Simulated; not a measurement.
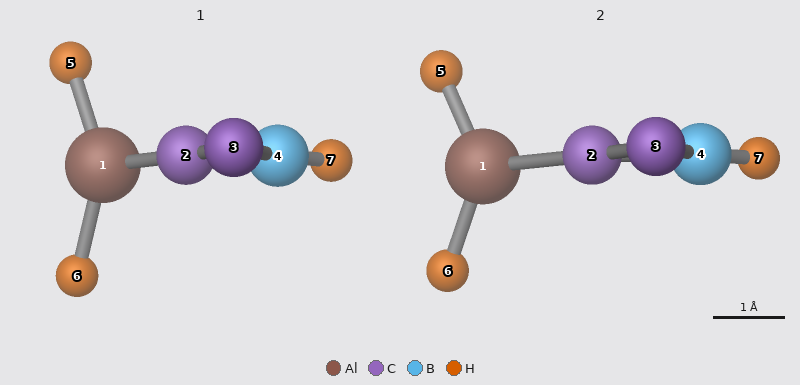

Two geometries of C2H3AlB (multiplicity 2), drawn at one scale. One is the start of a relaxation, the other its converged end. The picture is a ball-and-stick view, seen at a tilt.

Theory: UKS PBE-D4/def2-SVP. Set-up: force threshold 0.03 eV/Å; at most 250 steps.

> Which geometry has the lower energy?

Structure 2 is the relaxed one. The largest move after the best rigid fit is that of H7, 0.45 Å. Largest moves by element: H 0.45 Å, B 0.35 Å, C 0.32 Å, Al 0.30 Å. Near-neighbour distances that change, for instance: Al1–C2 1.613 → 1.940 Å, C2–C3 1.152 → 1.340 Å, C2–B4 1.394 → 1.567 Å, C3–B4 1.573 → 1.475 Å. Among the angles between lasting bonds that change: C3–C2–B4 75.7° → 60.4°, Al1–C2–B4 115.1° → 130.1°, H5–Al1–H6 134.8° → 124.9°. After 7 geometry steps the energy has fallen by 3.421 eV. Largest force component: 10 eV/Å at the start, 0.024 eV/Å at the end.

Timing: the run behind this (7 atoms in its input) took 15 s on 2 threads of Arm Neoverse V1. The command was `dft run in.yaml --threads 2 --pin off --events-out ev --progress --plain --max-ram 4352MiB`. The host was shared, so the time is rough. The program was a development build.
